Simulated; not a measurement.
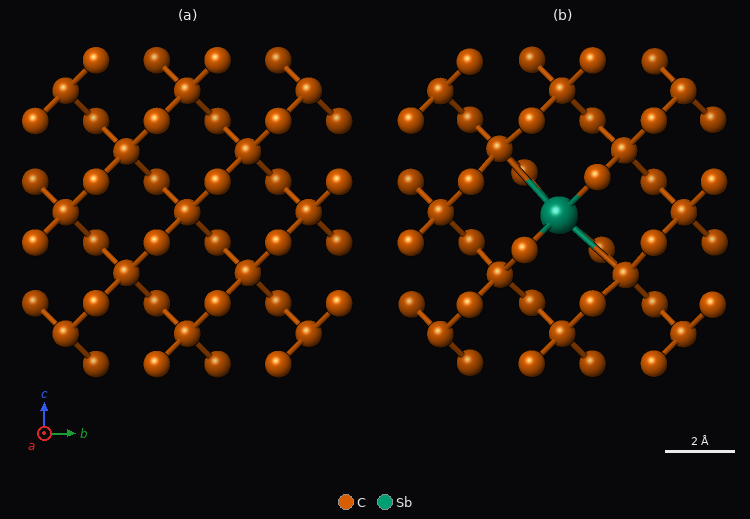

Left: perfect C. Right: the same region with one point defect, after relaxing the atoms in a supercell of 64 sites. A ball-and-stick model of the atoms within 5.4 Å of one point, in a slice 3.4 Å thick across the line of sight, seen along the a axis.

Level of theory: DFT, PBEsol, PAW, plane waves. Set-up: plane-wave cutoff 420 eV; k-point mesh 1 × 1 × 1; mesh shifted by (0.25, 0.25, 0.25); no spin polarisation. Fermi-Dirac smearing of 0.01 eV. A uniform background neutralises the charged cell. The axes drawn are those of the host's conventional cell.

> Which defect is it?

A carbon atom is replaced by antimony.

The charge state of the cell is −1.

> How does the lattice respond?

In the host the C atom has 4 C at 1.54 Å; the Sb atom ends with 4 C at 1.90 to 1.93 Å. Of the host's atoms, a carbon atom moves furthest from its site, by 0.41 Å. The Sb atom itself moves 0.15 Å from where it was put.

Limits of the set-up: the periodic images lie only 7.1 Å apart, so the values are limited by the cell's size; the cell is charged, on a uniform background, and energies carry no finite-size correction.

Timing: the PBEsol relaxation behind this (64 atoms in its input) needed 26 s of wall time on 7 threads of Arm Neoverse V2. The command was `dft run in.yaml --threads 7 --pin off --max-ram 13300MiB --runs-dir r --events-out ev --progress --plain`. The machine was shared, so the time is rough. The program was a development build.
